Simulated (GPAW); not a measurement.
# Deformation density of monolayer WSeS

Monolayer WSeS (WSe₂ with one face made of S), with a = 3.251 Å in the plane. The map shows the electron density less that of free, spherical, neutral atoms set at the same places, in a plane through a W atom and its nearest S neighbour. It comes from a density by PBE in GPAW (a 600 eV cutoff and 9 × 9 × 1 k-points). The cell and the atoms were relaxed with PBE first. Red marks more electrons than in the free atoms, blue fewer; grey discs hide the 0.65 Å about each nucleus in or near the plane.

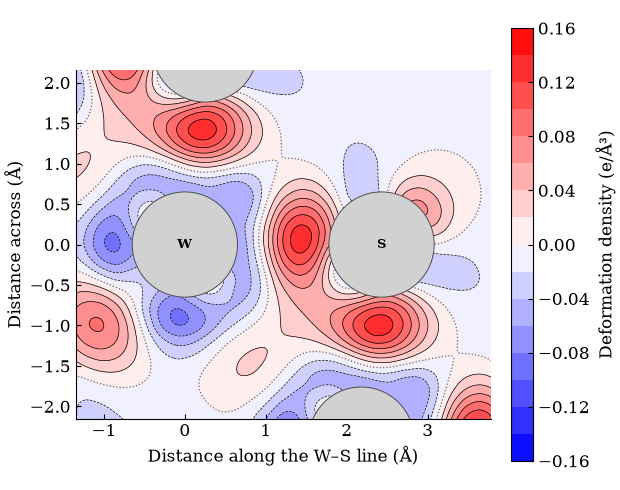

**Does electron density gather or thin out halfway between W and S?** It gathers: the map stands at 0.110 e/Å³ there.

**By how much does the density change from one colour step to the next?** By 0.02 e/Å³.

**What would the map show for atoms that didn't interact?** Zero everywhere, since the free atoms' density is taken off.

This pile-up between the nuclei is the sign of a covalent bond. Counted over the region closer to an atom than to any other, the charges are S −0.11 e, Se −0.04 e and W +0.15 e (positive where electrons were lost). Charges counted in this way are much smaller than oxidation numbers.

Values given without a source come from calculations.

The run (GPAW, SCF and density, PBE, WSeS, 3 atoms, k-mesh 9×9×1, cutoff 600 eV) took 15 s on 4 MPI ranks of Arm Neoverse N1, shared host.
